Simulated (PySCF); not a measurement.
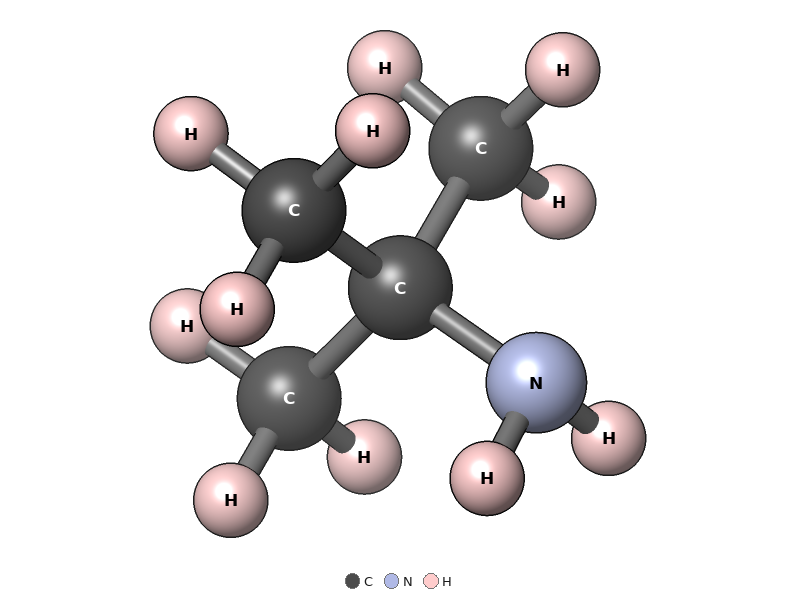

Ball-and-stick drawing of a structure.

Computed geometry: PBE0-D3(BJ)/def2-SVP optimisation. No frequency run is at hand to confirm it as a minimum.

Identify the structure.

It has 16 atoms: 4 carbon, 11 hydrogen and 1 nitrogen (C₄H₁₁N). As SMILES it reads `CC(C)(C)N`. It has no ring. Among its groups: primary amine. The point group is Cs. Coordination: 4 C tetrahedral; 1 N trigonal pyramidal.

More results for the same structure follow; atom numbers are the same in all pictures, views and colours differ.

## Geometry

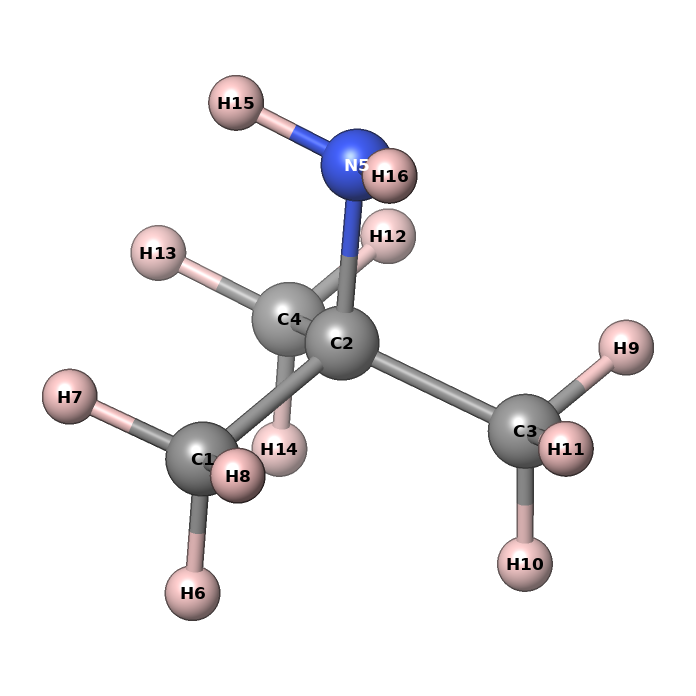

C4 lies behind C2. The molecule seen a little off the C2–C4 bond, C2 in front. Distant atoms are faded towards the background colour. No frequency run is at hand to confirm it as a minimum.

**What is the torsion angle N5–C2–C4–H12? The sign is positive where the front bond must turn clockwise to cover the back bond.**

57°, synclinal (gauche). The bonds about C2–C4 are staggered.

## Electronic properties

No frequency run is at hand to confirm it as a minimum. Method: PBE0/pcSseg-1, gas phase (PySCF 2.14.0).

Predict the main results.

- dipole moment: 1.26 D
- HOMO energy (Kohn–Sham orbital): −6.79 eV
- LUMO energy (Kohn–Sham orbital): 1.16 eV
- HOMO–LUMO gap: 7.95 eV

## Bond orders

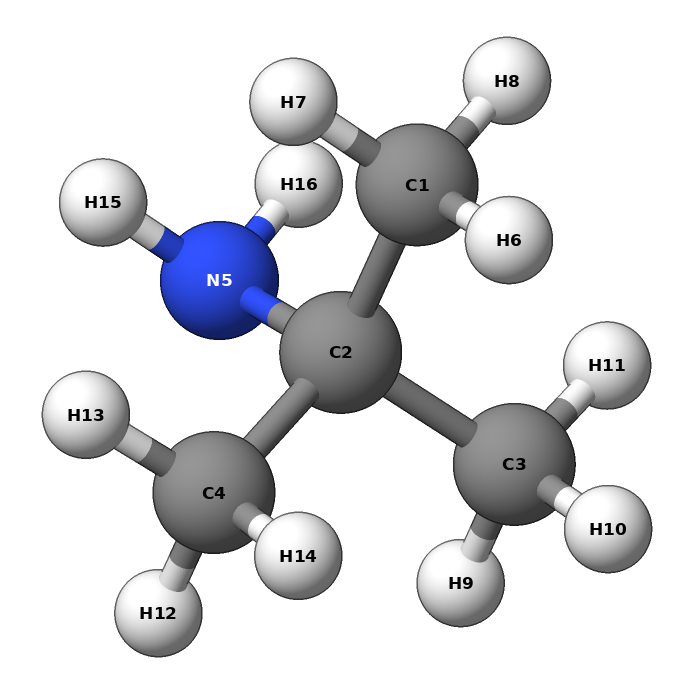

Every bond is drawn as one stick. No frequency run is at hand to confirm it as a minimum. Method: PBE0/pcSseg-1 (PySCF 2.14.0).

List the Mayer bond orders of C1–C2, C1–H6, C1–H7, C1–H8, C2–C3, C2–N5, C3–H9, C4–H12, C3–H11, C3–H10, N5–H15 (one bond of each equivalent set). Atoms whose distances differ by more than 0.02 Å in this geometry are listed apart.

| bond | Mayer order | length (Å) |
| --- | --- | --- |
| C1–C2 | 1.00 | 1.534 |
| C1–H6 | 0.96 | 1.102 |
| C1–H7 | 0.96 | 1.102 |
| C1–H8 | 0.96 | 1.102 |
| C2–C3 | 1.00 | 1.527 |
| C2–N5 | 1.00 | 1.462 |
| C3–H9 | 0.96 | 1.100 |
| C4–H12 | 0.96 | 1.100 |
| C3–H11 | 0.96 | 1.103 |
| C3–H10 | 0.96 | 1.101 |
| N5–H15 | 0.95 | 1.020 |

## Spin–spin coupling

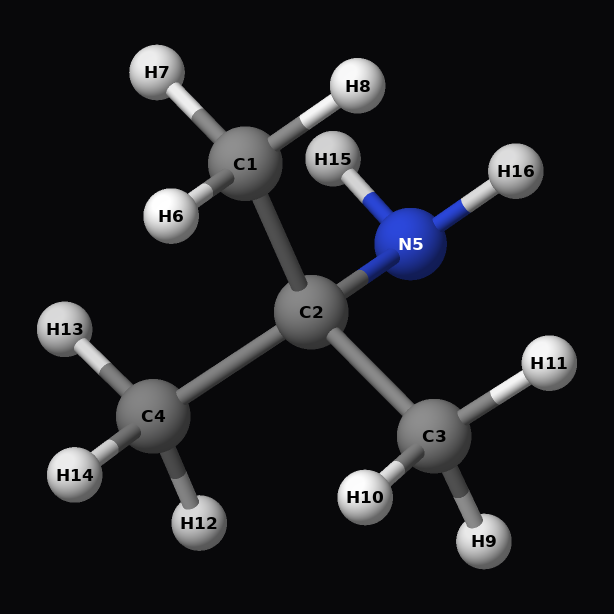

No frequency run is at hand to confirm it as a minimum. Method: B3LYP/pcJ-1 indirect spin-spin coupling, non-relativistic, gas phase (PySCF 2.14.0). Isotopes: 13C, 1H, 15N.

Give the spin–spin coupling constants of these pairs, with the number of bonds between them: C2/N5, N5/H16, C1/N5, C4/N5, N5/H10, N5/H12, N5/H11, N5/H9.

```
   pair  bonds apart  J (Hz)
 C2, N5            1    −3.6
N5, H16            1   −62.8
 C1, N5            2     2.2
 C4, N5            2    −5.4
N5, H10            3    −7.8
N5, H12            3    −1.3
N5, H11            3    −1.4
 N5, H9            3    −1.4
```

## Quadrupole coupling

No frequency run is at hand to confirm it as a minimum. Electric field gradients from the ground-state density, PBE0/pcSseg-1 (PySCF 2.14.0), non-relativistic apart from any core potentials.

Give the largest field-gradient component, the quadrupole coupling constant and the asymmetry for 14N at N5 (Q = 20.44 mb), 2H at H6 (Q = 2.86 mb), 2H at H7 (Q = 2.86 mb), 2H at H8 (Q = 2.86 mb), 2H at H9 (Q = 2.86 mb).

```
atom  V_zz (a.u.)  e²qQ/h (MHz)     η
  N5       −1.125         −5.40  0.10
  H6        0.290         0.195  0.02
  H7        0.291         0.195  0.02
  H8        0.290         0.195  0.02
  H9        0.293         0.197  0.02
```

Wall time of the runs with 16 atoms in the input: PBE0/pcSseg-1 NMR shielding, 9.6 s; B3LYP/pcJ-1 indirect spin-spin coupling, 23 s; PBE0-D3(BJ)/def2-SVP geometry optimisation, 32 s. They ran on one thread (processor not recorded). This isn't a like-for-like benchmark.
